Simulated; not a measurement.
# Zr(0001) with 2 thermally displaced layers, 2x2: scattering by thermal displacements, part 2 of 3

How much do lattice vibrations at 80 K scatter the electrons of Zr? Layers with random displacements are laid between perfect leads, and the resistance is followed against their length. The measured value for the pure metal at this temperature is 6.64 µΩ cm (CRC Handbook of Chemistry and Physics, 84th ed., 2003, Electrical Resistivity of Pure Metals).

unnamed code; plane-wave DFT, PBE, PAW files; ballistic transport by layer matching (Landauer), zero bias; PAW set soft_1.

So far, open channels per spin nearest the Fermi level: step 2 (with 2 displaced layers) 2.62.

## 3. With 6 displaced layers

Each atom of 6 layers is moved at random, by amounts drawn from a normal law 0.0447 Å wide in each direction from the Debye model (291 K) at 80 K. A fresh draw is used; the growth of the resistance with length is what counts.

System of this step: Zr(0001) with 6 thermally displaced layers, 2x2. The cell holds 64 atoms: 64 Zr. Its edges and angles: a = 6.464 Å, b = 6.464 Å, c = 41.176 Å, α = 90.0°, β = 90.0°, γ = 120.0°. It derives from Zr. Regions: lead, 40 atoms (40 Zr); scattering region, 24 atoms (24 Zr). The structure is stacked along c, and the current runs across the ab planes.

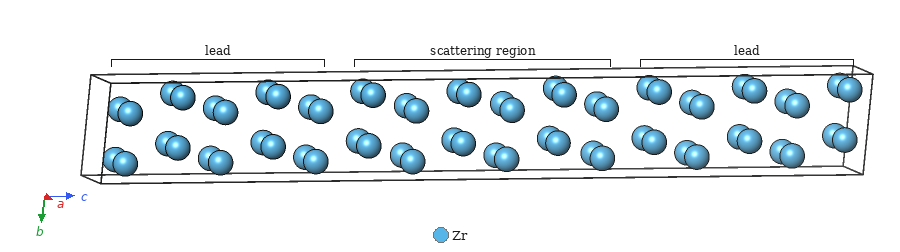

The cell of this step (zirconium blue).

input.yaml reads:

```yaml
crystal:
  lattice:
    - [6.464, 0.0, 0.0]
    - [-3.232, 5.5979882101, 0.0]
    - [0.0, 0.0, 41.176]
  atoms:
    - { symbol: Zr, position: [0.1666666667, 0.3333333333, 0.03125] }
    - { symbol: Zr, position: [0.1666666667, 0.8333333333, 0.03125] }
    - { symbol: Zr, position: [0.6666666667, 0.3333333333, 0.03125] }
    - { symbol: Zr, position: [0.6666666667, 0.8333333333, 0.03125] }
    - { symbol: Zr, position: [0.3333333333, 0.1666666667, 0.09375] }
    - { symbol: Zr, position: [0.3333333333, 0.6666666667, 0.09375] }
    - { symbol: Zr, position: [0.8333333333, 0.1666666667, 0.09375] }
    - { symbol: Zr, position: [0.8333333333, 0.6666666667, 0.09375] }
    - { symbol: Zr, position: [0.1666666667, 0.3333333333, 0.15625] }
    - { symbol: Zr, position: [0.1666666667, 0.8333333333, 0.15625] }
    - { symbol: Zr, position: [0.6666666667, 0.3333333333, 0.15625] }
    - { symbol: Zr, position: [0.6666666667, 0.8333333333, 0.15625] }
    - { symbol: Zr, position: [0.3333333333, 0.1666666667, 0.21875] }
    - { symbol: Zr, position: [0.3333333333, 0.6666666667, 0.21875] }
    - { symbol: Zr, position: [0.8333333333, 0.1666666667, 0.21875] }
    - { symbol: Zr, position: [0.8333333333, 0.6666666667, 0.21875] }
    - { symbol: Zr, position: [0.1666666667, 0.3333333333, 0.28125] }
    - { symbol: Zr, position: [0.1666666667, 0.8333333333, 0.28125] }
    - { symbol: Zr, position: [0.6666666667, 0.3333333333, 0.28125] }
    - { symbol: Zr, position: [0.6666666667, 0.8333333333, 0.28125] }
    - { symbol: Zr, position: [0.3399609532, 0.1674178748, 0.3429423114] }
    - { symbol: Zr, position: [0.3251262555, 0.6630091945, 0.3439892055] }
    - { symbol: Zr, position: [0.8255110612, 0.1649952429, 0.3435770284] }
    - { symbol: Zr, position: [0.8379336062, 0.6683819069, 0.3441360535] }
    - { symbol: Zr, position: [0.1616243303, 0.3322976516, 0.4071016593] }
    - { symbol: Zr, position: [0.171970913, 0.8232727319, 0.4078946271] }
    - { symbol: Zr, position: [0.679101674, 0.3395764259, 0.4065372872] }
    - { symbol: Zr, position: [0.6703194994, 0.844983692, 0.4083794956] }
    - { symbol: Zr, position: [0.3510548392, 0.1771750433, 0.4691382345] }
    - { symbol: Zr, position: [0.3249539701, 0.6666310758, 0.4694631511] }
    - { symbol: Zr, position: [0.8259964864, 0.1698239015, 0.4692169756] }
    - { symbol: Zr, position: [0.8334190853, 0.657204936, 0.4680311699] }
    - { symbol: Zr, position: [0.1589728648, 0.3239859956, 0.5331395347] }
    - { symbol: Zr, position: [0.1645492842, 0.8359619752, 0.5309691038] }
    - { symbol: Zr, position: [0.6828994951, 0.343883718, 0.5319380326] }
    - { symbol: Zr, position: [0.6516262426, 0.8337490724, 0.5319927117] }
    - { symbol: Zr, position: [0.3378120473, 0.1617292616, 0.5957293132] }
    - { symbol: Zr, position: [0.321552968, 0.6613807069, 0.5947657767] }
    - { symbol: Zr, position: [0.8416728808, 0.1826668456, 0.5939547948] }
    - { symbol: Zr, position: [0.8274431624, 0.663649734, 0.5925646507] }
    - { symbol: Zr, position: [0.160343778, 0.3383706555, 0.6568813403] }
    - { symbol: Zr, position: [0.1726101665, 0.8273036328, 0.6580849351] }
    - { symbol: Zr, position: [0.6709681217, 0.3459136906, 0.65577985] }
    - { symbol: Zr, position: [0.6625750794, 0.835329251, 0.6573705027] }
    - { symbol: Zr, position: [0.3333333333, 0.1666666667, 0.71875] }
    - { symbol: Zr, position: [0.3333333333, 0.6666666667, 0.71875] }
    - { symbol: Zr, position: [0.8333333333, 0.1666666667, 0.71875] }
    - { symbol: Zr, position: [0.8333333333, 0.6666666667, 0.71875] }
    - { symbol: Zr, position: [0.1666666667, 0.3333333333, 0.78125] }
    - { symbol: Zr, position: [0.1666666667, 0.8333333333, 0.78125] }
    - { symbol: Zr, position: [0.6666666667, 0.3333333333, 0.78125] }
    - { symbol: Zr, position: [0.6666666667, 0.8333333333, 0.78125] }
    - { symbol: Zr, position: [0.3333333333, 0.1666666667, 0.84375] }
    - { symbol: Zr, position: [0.3333333333, 0.6666666667, 0.84375] }
    - { symbol: Zr, position: [0.8333333333, 0.1666666667, 0.84375] }
    - { symbol: Zr, position: [0.8333333333, 0.6666666667, 0.84375] }
    - { symbol: Zr, position: [0.1666666667, 0.3333333333, 0.90625] }
    - { symbol: Zr, position: [0.1666666667, 0.8333333333, 0.90625] }
    - { symbol: Zr, position: [0.6666666667, 0.3333333333, 0.90625] }
    - { symbol: Zr, position: [0.6666666667, 0.8333333333, 0.90625] }
    - { symbol: Zr, position: [0.3333333333, 0.1666666667, 0.96875] }
    - { symbol: Zr, position: [0.3333333333, 0.6666666667, 0.96875] }
    - { symbol: Zr, position: [0.8333333333, 0.1666666667, 0.96875] }
    - { symbol: Zr, position: [0.8333333333, 0.6666666667, 0.96875] }
kpoints:
  mp_grid: { grid: [4, 4, 1] }
hamiltonian:
  xc: pbe
  pseudopotentials: { kind: paw, paw: { folder: soft_1 } }
scf:
  occupations: { method: fermi_dirac, width: 0.1 }
output:
  transmission: { leads: [[0, 8]], kmesh: [8, 8], e_range: [-0.05, 0.05], de: 0.05 }
  write_potential: true
  write_density: true
  volumetric_format: npy
```

The run is started by

```
dft run input.yaml --threads 4 --pin off --max-ram 15360MiB --backend cpu --events-out ev --progress --plain --runs-dir out
```

Numbers of over 12 decimals in the logs are rounded to 6 here.

The log of the run:

```text
[...]
Crystal: 64 atoms, lattice volume = 1489.970 Å³
Basis set: ecut = 420 eV, 29117 PW (Γ)
Bands: 461, of which v1, the nominal top of the filled ones, is band 384 counted from 1 (383 counted from 0)
Symmetry: 1 space group operations
[...]
k-points: 10 of 16 (time reversal used)
[...]
SCF iter   1: F=—  HF=-267773.276398 eV  |F-HF|=—  |Δ(HF+E_count)|=         —  Δρ=2.88e-2  dr2=1.94e1  ethr=3.10e-3  ⟨swp⟩=7.0  Hψ=18406  notcnv=0
[...]
SCF iter   9: F=-267767.753082 eV  HF=-267767.753082 eV  |F-HF|=3.90e-8  |Δ(HF+E_count)|=   2.37e-7  Δρ=1.99e-6  dr2=8.77e-8  ethr=1.30e-11  ⟨swp⟩=8.5  Hψ=15509  notcnv=0
SCF 1 converged in 9 iterations: F = -267767.753082 eV  dr2 = 8.77e-8
[...]
transmission: 224 of 2210 steps passed
transmission: 444 of 2210 steps passed
[...]
transmission: 2210 of 2210 steps passed
SCF converged after 9 iterations
Free energy (F): -267767.753082 eV
[...]
Internal energy: -267765.500233 eV  (E = F + TS)
E sigma→0 (E₀):  -267766.626657 eV
Entropy (-TS):   -2.252849 eV (-35.201 meV/atom)
Fermi energy:    13.958766 eV
[...]
--- Band table (eV; the first three rows and the last of 10) ---
  k-point 0: bands = [... 380 lower, 14.5960, 14.6020, 14.6070, 14.6138, 14.6144, 14.6298, 14.6336, 14.6380, ... 73 higher]
  k-point 1: bands = [... 380 lower, 14.1345, 14.1655, 14.1761, 14.1870, 14.2008, 14.2136, 14.2262, 14.2467, ... 73 higher]
  k-point 2: bands = [... 380 lower, 13.5930, 13.6013, 13.6289, 13.6557, 13.7647, 13.7823, 13.8012, 13.8117, ... 73 higher]
  k-point 9: bands = [... 380 lower, 13.5898, 13.6008, 13.6654, 13.6831, 13.7622, 13.7751, 13.7932, 13.8089, ... 73 higher]
--- Transmission ---
  basis      : 313 plane waves across, 65 finite elements along
  points     : 34, standing for a mesh of 8 x 8
[...]
channels       : 2.625000e0 a spin
[...]
slowest decay  : 0.0494 /Å at (0.0000, 0.0000)
  junction   : crystal 0 to crystal 0, 0.70 to 36.73 Å
    transmission   : 2.234956e0 a spin
[...]
```

It took 6.9 min on 4 threads of Intel Xeon 6975P-C (Granite Rapids), shared host; peak memory 12 GiB.

Numbers from this step:

| Quantity | Value |
| --- | --- |
| free energy | -267767.7531 eV |
| energy at zero smearing | -267766.6267 eV |
| transmission per spin nearest the Fermi level | 2.235 |
| step of the lead's potential | 2.2 meV |

Per spin. Table of transmission, zone mean by energy, zero at the Fermi level:

| energy (eV) | transmission, zone mean |
| --- | --- |
| -0.0500 | 2.46 |
| 0.0000 | 2.23 |
| 0.0500 | 2.34 |

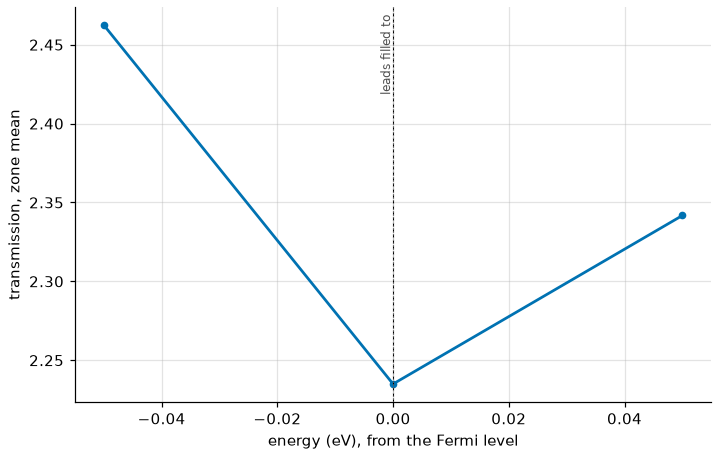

Transmission, zone mean, plotted against energy.

Over the solved energies the transmission per spin lies between 2.23 and 2.46, out of 2.76 channels of the lead on average (up to 2.84).

(Continued in part 3 of 3.)

[Logs are printed without paths, hosts, clocks, repeated set-up lines and the standing remarks that a program may print on its own settings, such as how far it seeks lower states.]

[Hosts, paths, dates, database ids (printed as entryN), source tags and the programs' standing remarks are cut or masked in the printed files.]
